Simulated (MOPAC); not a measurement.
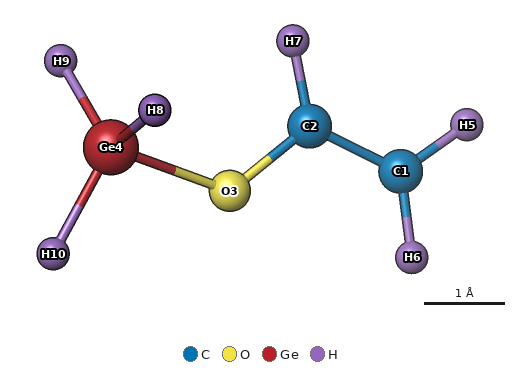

Fig. 1: The structure as given in the input (ball-and-stick view, seen at a tilt; atoms are numbered from 1 in the order of the input). Sticks mark near contacts.

**Frequency calculation, with input and output: C$_{2}$H$_{6}$GeO (part 1 of 3)**

C$_{2}$H$_{6}$GeO, computed with PM6-D3H4X, closed shell, dispersion D3H4X (MOPAC 23.2.5).

The geometry was optimised with PM6-D3H4X.

**Input file (input.mop)**
```
PM6-D3H4X FORCE THERMO(298,398,100) THREADS=1 AUX(PRECISION=6)
PM6-D3H4X frequencies
C=C[O][GeH3]
C      1.924039 +1     0.241589 +1     0.916828 +1
C      0.608574 +1     0.271907 +1     0.674612 +1
O      0.186994 +1     0.016321 +1    -0.581506 +1
Ge    -1.552186 +1    -0.356941 +1    -1.063467 +1
H      2.334773 +1     0.472465 +1     1.890708 +1
H      2.638338 +1    -0.008100 +1     0.137459 +1
H     -0.164772 +1     0.508331 +1     1.402114 +1
H     -1.847887 +1    -1.685723 +1    -0.397593 +1
H     -2.362764 +1     0.816850 +1    -0.552006 +1
H     -1.334961 +1    -0.405378 +1    -2.562084 +1
```

Run on 1 thread of Intel Xeon (Granite Rapids), 192 GiB of memory available, shared host.

Command:
```bash
mopac input.mop
```

**The program's output**
```
MOPAC v23.2.5
PM6-D3H4X CALCULATION RESULTS

 *  PM6-D3H4   - CORRECT DISPERSION AND HYDROGEN BOND TERMS USING THE D3H4 METHOD
 *  FORCE      - FORCE CALCULATION SPECIFIED
 *  THREADS=1  - MULTI-THREADING NOT USED
 *  AUX        - OUTPUT AUXILIARY INFORMATION
 *  THERMO     - THERMODYNAMIC QUANTITIES TO BE CALCULATED
PM6-D3H4X FORCE THERMO(298,398,100) THREADS=1 AUX(PRECISION=6)
 PM6-D3H4X frequencies
 C=C[O][GeH3]
   ATOM   CHEMICAL          X               Y               Z
  NUMBER   SYMBOL      (ANGSTROMS)     (ANGSTROMS)     (ANGSTROMS)

     1       C          1.92403900  *   0.24158900  *   0.91682800  *
     2       C          0.60857400  *   0.27190700  *   0.67461200  *
     3       O          0.18699400  *   0.01632100  *  -0.58150600  *
     4      Ge         -1.55218600  *  -0.35694100  *  -1.06346700  *
     5       H          2.33477300  *   0.47246500  *   1.89070800  *
     6       H          2.63833800  *  -0.00810000  *   0.13745900  *
     7       H         -0.16477200  *   0.50833100  *   1.40211400  *
     8       H         -1.84788700  *  -1.68572300  *  -0.39759300  *
     9       H         -2.36276400  *   0.81685000  *  -0.55200600  *
    10       H         -1.33496100  *  -0.40537800  *  -2.56208400  *

          CARTESIAN COORDINATES

    NO.       ATOM           X           Y           Z

     1         C          1.9240      0.2416      0.9168
     2         C          0.6086      0.2719      0.6746
     3         O          0.1870      0.0163     -0.5815
     4        Ge         -1.5522     -0.3569     -1.0635
     5         H          2.3348      0.4725      1.8907
     6         H          2.6383     -0.0081      0.1375
     7         H         -0.1648      0.5083      1.4021
     8         H         -1.8479     -1.6857     -0.3976
     9         H         -2.3628      0.8169     -0.5520
    10         H         -1.3350     -0.4054     -2.5621

           Empirical Formula: C2 H6 O Ge  =    10 atoms

      MOLECULAR POINT GROUP   :   C1

      RHF CALCULATION, NO. OF DOUBLY OCCUPIED LEVELS = 12

          HEAT OF FORMATION =     -11.909055 KCALS/MOLE

          CARTESIAN COORDINATE DERIVATIVES

   NUMBER  ATOM         X            Y            Z

     1       C     -0.001743    -0.000919     0.000653
     2       C      0.000998     0.000774    -0.001947
     3       O      0.001679     0.000666    -0.002253
     4      Ge     -0.001489    -0.000418     0.000054
     5       H     -0.000073    -0.000589     0.001269
     6       H     -0.000705     0.001709     0.002490
     7       H      0.001440    -0.001731    -0.002418
     8       H     -0.001807     0.000118     0.002254
     9       H      0.001443    -0.001162     0.000740
    10       H      0.000256     0.001552    -0.000842

 DIPOLE           X         Y         Z       TOTAL
 POINT-CHG.     3.911    -0.485     0.771     4.016
 HYBRID        -0.245     0.076    -0.103     0.276
 SUM            3.666    -0.408     0.668     3.749

          GRADIENT NORM =   0.00765

          MOLECULAR WEIGHT =  118.66

          ROTATIONAL CONSTANTS IN CM(-1)

          A =    1.03606961   B =    0.06231706   C =    0.06039916

           PRINCIPAL MOMENTS OF INERTIA IN UNITS OF 10**(-40)*GRAM-CM**2

          A =       27.0182   B =      449.1989   C =      463.4626

          ORIENTATION OF MOLECULE IN FORCE CALCULATION

    NO.       ATOM         X         Y         Z

     1          C      -2.8143   -1.0717   -0.2352
     2          C      -1.4764   -1.0717   -0.2352
     3          O      -0.8403    0.1184   -0.2352
     4         Ge       0.9485    0.3672    0.1318
     5          H      -3.3893   -1.9874   -0.2723
     6          H      -3.3812   -0.1455   -0.2077
     7          H      -0.8424   -1.9553   -0.2573
     8          H       1.0886   -0.0204    1.5902
     9          H       1.6795   -0.5283   -0.8480
    10          H       1.0051    1.8522   -0.1631

    FIRST DERIVATIVES WILL BE USED IN THE CALCULATION OF SECOND DERIVATIVES

          ESTIMATED TIME TO COMPLETE CALCULATION =        0.00 SECONDS

    FOR POINT-GROUP C1   THERE ARE   1 UNIQUE SYMMETRY FUNCTIONS.

 STEP:   1 TIME =     0.01 SECS, INTEGRAL =      0.01 TIME LEFT: 172799.99
 STEP:   2 TIME =     0.00 SECS, INTEGRAL =      0.01 TIME LEFT: 172799.99
 STEP:   3 TIME =     0.00 SECS, INTEGRAL =      0.01 TIME LEFT: 172799.99
 STEP:   4 TIME =     0.00 SECS, INTEGRAL =      0.01 TIME LEFT: 172799.99
 STEP:   5 TIME =     0.01 SECS, INTEGRAL =      0.02 TIME LEFT: 172799.98
 STEP:   6 TIME =     0.00 SECS, INTEGRAL =      0.02 TIME LEFT: 172799.98
 STEP:   7 TIME =     0.00 SECS, INTEGRAL =      0.02 TIME LEFT: 172799.98
 STEP:   8 TIME =     0.01 SECS, INTEGRAL =      0.02 TIME LEFT: 172799.98
 STEP:   9 TIME =     0.00 SECS, INTEGRAL =      0.02 TIME LEFT: 172799.98
 STEP:  10 TIME =     0.00 SECS, INTEGRAL =      0.02 TIME LEFT: 172799.98
 STEP:  11 TIME =     0.00 SECS, INTEGRAL =      0.02 TIME LEFT: 172799.98
 STEP:  12 TIME =     0.01 SECS, INTEGRAL =      0.03 TIME LEFT: 172799.97
 STEP:  13 TIME =     0.00 SECS, INTEGRAL =      0.03 TIME LEFT: 172799.97
 STEP:  14 TIME =     0.00 SECS, INTEGRAL =      0.03 TIME LEFT: 172799.97
 STEP:  15 TIME =     0.00 SECS, INTEGRAL =      0.03 TIME LEFT: 172799.97
 STEP:  16 TIME =     0.01 SECS, INTEGRAL =      0.04 TIME LEFT: 172799.96
 STEP:  17 TIME =     0.00 SECS, INTEGRAL =      0.04 TIME LEFT: 172799.96
 STEP:  18 TIME =     0.00 SECS, INTEGRAL =      0.04 TIME LEFT: 172799.96
 STEP:  19 TIME =     0.00 SECS, INTEGRAL =      0.04 TIME LEFT: 172799.96
 STEP:  20 TIME =     0.01 SECS, INTEGRAL =      0.05 TIME LEFT: 172799.95
 STEP:  21 TIME =     0.00 SECS, INTEGRAL =      0.05 TIME LEFT: 172799.95
 STEP:  22 TIME =     0.00 SECS, INTEGRAL =      0.05 TIME LEFT: 172799.95
 STEP:  23 TIME =     0.00 SECS, INTEGRAL =      0.05 TIME LEFT: 172799.95
 STEP:  24 TIME =     0.00 SECS, INTEGRAL =      0.05 TIME LEFT: 172799.95
 STEP:  25 TIME =     0.01 SECS, INTEGRAL =      0.05 TIME LEFT: 172799.95
 STEP:  26 TIME =     0.00 SECS, INTEGRAL =      0.05 TIME LEFT: 172799.95
 STEP:  27 TIME =     0.00 SECS, INTEGRAL =      0.05 TIME LEFT: 172799.95
 STEP:  28 TIME =     0.00 SECS, INTEGRAL =      0.05 TIME LEFT: 172799.95
 STEP:  29 TIME =     0.01 SECS, INTEGRAL =      0.06 TIME LEFT: 172799.94
 STEP:  30 TIME =     0.00 SECS, INTEGRAL =      0.06 TIME LEFT: 172799.94

(To convert to Hartree/Bohr^2, multiply by (10^(-21) x N x a0^2)/(4.184 x 627.51) =  0.0642)

           FORCE MATRIX IN MILLIDYNES/ANGSTROM

                  C  1       C  2       O  3      Ge  4       H  5       H  6
 ------------------------------------------------------------------------------
     C    1  14.870864
     C    2   9.134887  15.825603
     O    3   1.540498   5.142866   8.544704
    Ge    4   0.096654   0.652248   2.328748   7.431186
     H    5   3.574112   0.765435   0.126836   0.034112   4.392403
     H    6   3.587584   0.776309   0.108307   0.023126   0.558431   4.388828
     H    7   0.665601   3.385029   0.773088   0.086345   0.026875   0.127726
     H    8   0.009331   0.065054   0.218185   2.797873   0.006360   0.003383
     H    9   0.009911   0.067216   0.215457   2.799345   0.003619   0.002173
     H   10   0.022160   0.056020   0.225302   2.791598   0.002862   0.002646

                  H  7       H  8       H  9       H 10
 ------------------------------------------------------
     H    7   4.249594
     H    8   0.004181   3.161059
     H    9   0.003523   0.232175   3.163945
     H   10   0.003348   0.231434   0.230933   3.177151

          HEAT OF FORMATION =     -11.909055 KCALS/MOLE

          ZERO POINT ENERGY      41.728 KCAL/MOL

           NORMAL COORDINATE ANALYSIS (Total motion = 1 Angstrom)

   Root No.       1         2         3         4         5         6         7         8

                 1 A       2 A       3 A       4 A       5 A       6 A       7 A       8 A

                  36.6      62.2     184.6     364.6     558.3     570.7     601.2     618.2

           1   -0.0092   -0.0017    0.0367   -0.1125   -0.0049   -0.0004    0.0038   -0.0089
           2   -0.0064    0.0093   -0.0552   -0.0825    0.0002   -0.0006    0.0023   -0.0018
           3   -0.0937    0.0018    0.0033   -0.0010   -0.0005   -0.0000    0.0086    0.0030
           4   -0.0090   -0.0017    0.0350   -0.1067   -0.0032   -0.0002    0.0038   -0.0088
           5   -0.0020   -0.0039    0.0564    0.0368   -0.0388   -0.0102   -0.0254    0.0476
           6    0.0679    0.0363    0.0219   -0.0115    0.0007   -0.0022   -0.0601   -0.0242
           7   -0.0166    0.0099   -0.0334   -0.0273   -0.0320   -0.0051   -0.0425    0.0888
           8    0.0016   -0.0098    0.1008   -0.0027   -0.0120   -0.0034    0.0119   -0.0313
           9    0.0995   -0.0465   -0.0226   -0.0291    0.0010   -0.0319    0.0188    0.0266
          10    0.0066   -0.0013   -0.0069    0.0469    0.0079    0.0000    0.0085   -0.0177
          11    0.0012    0.0009   -0.0188    0.0121    0.0117    0.0035   -0.0003    0.0031
          12   -0.0146    0.0022   -0.0003    0.0084   -0.0014    0.0120    0.0034   -0.0030
          13   -0.0011   -0.0099    0.1196    0.0126   -0.0628   -0.0161   -0.0560    0.1006
          14   -0.0110    0.0121   -0.1103   -0.1675    0.0405    0.0110    0.0283   -0.0860
          15   -0.1001    0.0617    0.0457    0.0114   -0.0124   -0.0250    0.4055    0.1794
          16   -0.0158    0.0068   -0.0481   -0.2486    0.0546    0.0154    0.0659   -0.1240
          17   -0.0069    0.0173   -0.1060   -0.1728    0.0401    0.0097    0.0536   -0.0780
          18   -0.2170   -0.0888   -0.0544   -0.0068    0.0095    0.0178   -0.2723   -0.1224
          19   -0.0051   -0.0093    0.0881   -0.1074    0.0001    0.0001    0.0177   -0.0418
          20   -0.0020   -0.0115    0.0911    0.0273   -0.0313   -0.0091   -0.0098    0.0118
          21    0.1945    0.1257    0.0729   -0.0107    0.0007    0.0011   -0.0247   -0.0267
          22    0.0992    0.0230   -0.0506   -0.0035   -0.1714    0.3606    0.0246    0.0129
          23   -0.0105   -0.1947   -0.0507    0.0054   -0.1313    0.0273    0.0246   -0.0569
          24   -0.0266   -0.0523   -0.0040    0.0081   -0.0167   -0.0301    0.0053   -0.0174
          25   -0.0534    0.0197   -0.0643    0.0361   -0.1202   -0.3257   -0.0047   -0.0718
          26    0.0110    0.1586   -0.0634    0.0140   -0.1161   -0.0832    0.0139   -0.0590
          27   -0.0681   -0.1263   -0.0034    0.0043    0.0145   -0.1720   -0.0159    0.0010
          28   -0.0155   -0.0527    0.1259   -0.0239    0.3359    0.0512   -0.0799    0.1991
          29    0.0039    0.0429   -0.0194    0.0102    0.0039   -0.0266   -0.0008   -0.0039
          30   -0.0056    0.2040    0.0228   -0.0007    0.0904   -0.1243   -0.0242    0.0322

   Root No.       9        10        11        12        13        14        15        16

                 9 A      10 A      11 A      12 A      13 A      14 A      15 A      16 A

                 768.7     807.2     809.8     909.5     976.1    1017.0    1248.7    1302.5

           1   -0.0086   -0.0003    0.0004    0.0003    0.0270    0.0010    0.0364   -0.0325
           2   -0.0067   -0.0016    0.0005    0.0004    0.0845    0.0046   -0.0297    0.0327
           3   -0.0004    0.0000    0.0003    0.0407    0.0034   -0.0889   -0.0019    0.0011
           4   -0.0074   -0.0006    0.0004    0.0014    0.0230    0.0002    0.0079   -0.0111
           5   -0.0150   -0.0018    0.0006    0.0044   -0.0161   -0.0014    0.1614   -0.0401
           6   -0.0009   -0.0005   -0.0012   -0.1130   -0.0002    0.0136    0.0023   -0.0015
           7   -0.0102   -0.0038    0.0021   -0.0001   -0.0596   -0.0009   -0.0755    0.0081
           8    0.0105    0.0052   -0.0021   -0.0021   -0.0328   -0.0002   -0.1199   -0.0142
           9   -0.0036   -0.0022   -0.0033    0.0172   -0.0049   -0.0005   -0.0050   -0.0004
          10   -0.0060   -0.0016    0.0024   -0.0004    0.0034    0.0001    0.0026    0.0002
          11   -0.0028    0.0073   -0.0029   -0.0000    0.0003    0.0000   -0.0001   -0.0005
          12   -0.0012   -0.0036   -0.0071    0.0002    0.0008    0.0002    0.0006   -0.0000
          13   -0.0371   -0.0089    0.0036    0.0081    0.3309    0.0030    0.0195   -0.0298
          14    0.0117    0.0043   -0.0017    0.0014   -0.1362   -0.0144    0.0200    0.0188
          15    0.0045    0.0001    0.0005   -0.1179   -0.0052    0.3489    0.0076    0.0007
          16    0.0153    0.0077   -0.0027   -0.0077   -0.2473   -0.0054    0.2475   -0.1604
          17    0.0111    0.0044   -0.0017   -0.0072   -0.1203   -0.0162    0.1154   -0.0509
          18   -0.0017    0.0008   -0.0004    0.0891   -0.0137    0.4386    0.0040   -0.0026
          19   -0.0001    0.0032   -0.0025   -0.0056   -0.0568   -0.0012    0.1019    0.5689
          20   -0.0060    0.0017   -0.0020   -0.0180   -0.0725   -0.0046    0.1939    0.3827
          21   -0.0033    0.0020    0.0025    0.6039   -0.0140    0.1050   -0.0011    0.0137
          22    0.2692    0.2210    0.0233    0.0044    0.0302    0.0008    0.0393   -0.0009
          23    0.1301   -0.2871    0.2951    0.0005    0.0042    0.0006    0.0094    0.0002
          24    0.0104   -0.0837    0.0916   -0.0001   -0.0019    0.0000   -0.0044    0.0003
          25    0.2591    0.0900   -0.1490    0.0032    0.0266   -0.0012    0.0325   -0.0023
          26    0.1337   -0.2910   -0.1539    0.0031    0.0080   -0.0002    0.0127   -0.0028
          27    0.0704    0.3225    0.0581   -0.0000    0.0128   -0.0007    0.0158   -0.0010
          28    0.2754   -0.1287   -0.0869    0.0071    0.0233   -0.0000    0.0445    0.0001
          29    0.0099   -0.0020    0.0911   -0.0008   -0.0010   -0.0000   -0.0067   -0.0009
          30    0.0785    0.0620    0.4240   -0.0022    0.0050   -0.0003    0.0128    0.0010

   Root No.      17        18        19        20        21        22        23        24

                17 A      18 A      19 A      20 A      21 A      22 A      23 A      24 A

                1378.5    1741.1    2284.6    2288.8    2379.6    2710.1    2733.6    2836.6

           1   -0.0369   -0.2622    0.0000    0.0001    0.0001   -0.0008   -0.0009   -0.0387
           2    0.0040   -0.0024    0.0000   -0.0001   -0.0001    0.0287   -0.0402   -0.0007
           3    0.0003   -0.0008   -0.0000    0.0000    0.0000    0.0010   -0.0014   -0.0003
           4   -0.0414    0.2819    0.0000   -0.0004   -0.0004    0.0239    0.0164   -0.0031
           5   -0.0273    0.0345    0.0000    0.0000    0.0006   -0.0246   -0.0211   -0.0018
           6   -0.0009    0.0020   -0.0002   -0.0000   -0.0001   -0.0006   -0.0005    0.0000
           7    0.0144   -0.0111    0.0002    0.0003   -0.0015   -0.0002    0.0005    0.0011
           8    0.0155   -0.0113   -0.0001   -0.0010   -0.0009   -0.0026   -0.0013    0.0016
           9    0.0006   -0.0004   -0.0009    0.0002   -0.0002   -0.0000   -0.0000   -0.0000
          10   -0.0002   -0.0010    0.0021    0.0018   -0.0023   -0.0001   -0.0000   -0.0001
          11    0.0001   -0.0008   -0.0011   -0.0088   -0.0007   -0.0000   -0.0000   -0.0000
          12   -0.0001   -0.0001   -0.0097    0.0014   -0.0004   -0.0000   -0.0000   -0.0000
          13    0.3525   -0.0296   -0.0000    0.0000   -0.0001   -0.1341    0.1790    0.2459
          14   -0.2339   -0.1192   -0.0001    0.0003    0.0002   -0.1852    0.2453    0.4130
          15   -0.0082   -0.0003    0.0005    0.0000    0.0002   -0.0074    0.0098    0.0162
          16    0.3258    0.0007   -0.0001    0.0003    0.0005    0.1378   -0.1808    0.2356
          17    0.2135    0.1322    0.0001   -0.0004   -0.0001   -0.1972    0.2517   -0.4043
          18    0.0093    0.0057   -0.0000   -0.0001   -0.0001   -0.0058    0.0077   -0.0125
          19    0.0492    0.0399    0.0004    0.0005   -0.0003   -0.2698   -0.1871    0.0040
          20    0.0453   -0.1630    0.0002    0.0001    0.0013    0.3769    0.2558   -0.0033
          21    0.0034   -0.0077   -0.0001   -0.0001   -0.0000    0.0088    0.0060   -0.0003
          22   -0.0044    0.0048    0.0546   -0.0146    0.0259   -0.0001   -0.0001    0.0005
          23   -0.0008    0.0004   -0.1377    0.0278   -0.0846    0.0000   -0.0000    0.0001
          24    0.0006   -0.0001    0.4690   -0.2129    0.3107   -0.0004   -0.0002    0.0001
          25   -0.0037    0.0034   -0.2156   -0.1440    0.1533   -0.0006   -0.0005    0.0003
          26   -0.0015    0.0006    0.2704    0.1541   -0.1945    0.0000   -0.0000    0.0001
          27   -0.0019    0.0017    0.2667    0.2061   -0.2115    0.0002    0.0002    0.0001
          28   -0.0030   -0.0039    0.0054    0.0250    0.0102    0.0001    0.0000    0.0002
          29    0.0007    0.0025   -0.0544    0.4679    0.3372   -0.0002    0.0000   -0.0006
          30   -0.0007   -0.0017   -0.0230   -0.0943   -0.0676    0.0000   -0.0000    0.0002

           MASS-WEIGHTED COORDINATE ANALYSIS (NORMAL COORDINATES)

   Root No.       1         2         3         4         5         6         7         8

                 1 A       2 A       3 A       4 A       5 A       6 A       7 A       8 A

                  36.6      62.2     184.6     364.6     558.3     570.7     601.2     618.2

           1   -0.0468   -0.0126    0.1946   -0.4580   -0.0334   -0.0022    0.0222   -0.0519
           2   -0.0327    0.0700   -0.2931   -0.3356    0.0013   -0.0035    0.0135   -0.0105
           3   -0.4789    0.0139    0.0175   -0.0041   -0.0031   -0.0003    0.0497    0.0175
           4   -0.0459   -0.0127    0.1858   -0.4341   -0.0218   -0.0011    0.0220   -0.0509
           5   -0.0100   -0.0292    0.2994    0.1498   -0.2635   -0.0620   -0.1475    0.2763
           6    0.3470    0.2717    0.1162   -0.0466    0.0047   -0.0132   -0.3489   -0.1407
           7   -0.0982    0.0856   -0.2044   -0.1281   -0.2509   -0.0360   -0.2843    0.5950
           8    0.0095   -0.0845    0.6172   -0.0125   -0.0942   -0.0240    0.0794   -0.2095
           9    0.5870   -0.4020   -0.1386   -0.1366    0.0076   -0.2232    0.1261    0.1785
          10    0.0823   -0.0242   -0.0897    0.4695    0.1319    0.0005    0.1219   -0.2523
          11    0.0156    0.0168   -0.2454    0.1208    0.1958    0.0526   -0.0045    0.0441
          12   -0.1831    0.0408   -0.0037    0.0840   -0.0241    0.1791    0.0479   -0.0429
          13   -0.0016   -0.0215    0.1839    0.0148   -0.1234   -0.0282   -0.0941    0.1692
          14   -0.0163    0.0262   -0.1695   -0.1975    0.0796    0.0194    0.0476   -0.1446
          15   -0.1482    0.1341    0.0702    0.0134   -0.0243   -0.0439    0.6814    0.3017
          16   -0.0234    0.0149   -0.0739   -0.2930    0.1073    0.0271    0.1107   -0.2086
          17   -0.0102    0.0375   -0.1629   -0.2037    0.0788    0.0170    0.0901   -0.1311
          18   -0.3214   -0.1927   -0.0836   -0.0081    0.0186    0.0312   -0.4576   -0.2058
          19   -0.0075   -0.0202    0.1354   -0.1266    0.0002    0.0001    0.0298   -0.0704
          20   -0.0029   -0.0250    0.1400    0.0322   -0.0615   -0.0161   -0.0165    0.0199
          21    0.2881    0.2729    0.1120   -0.0127    0.0015    0.0020   -0.0415   -0.0448
          22    0.1469    0.0498   -0.0778   -0.0041   -0.3368    0.6333    0.0413    0.0217
          23   -0.0156   -0.4229   -0.0779    0.0064   -0.2580    0.0480    0.0413   -0.0956
          24   -0.0394   -0.1135   -0.0062    0.0095   -0.0328   -0.0528    0.0089   -0.0292
          25   -0.0791    0.0428   -0.0989    0.0426   -0.2362   -0.5720   -0.0078   -0.1208
          26    0.0163    0.3443   -0.0974    0.0165   -0.2282   -0.1462    0.0234   -0.0992
          27   -0.1008   -0.2743   -0.0053    0.0050    0.0286   -0.3021   -0.0267    0.0017
          28   -0.0229   -0.1144    0.1936   -0.0281    0.6599    0.0899   -0.1343    0.3348
          29    0.0058    0.0932   -0.0298    0.0121    0.0077   -0.0467   -0.0013   -0.0065
          30   -0.0083    0.4430    0.0351   -0.0009    0.1776   -0.2184   -0.0407    0.0542

   Root No.       9        10        11        12        13        14        15        16

                 9 A      10 A      11 A      12 A      13 A      14 A      15 A      16 A
```

Run time: the MOPAC run behind this (10 atoms in its input) took 0.1 s on one thread of Intel Xeon 6975P-C (Granite Rapids). The machine was shared, so the time is rough.
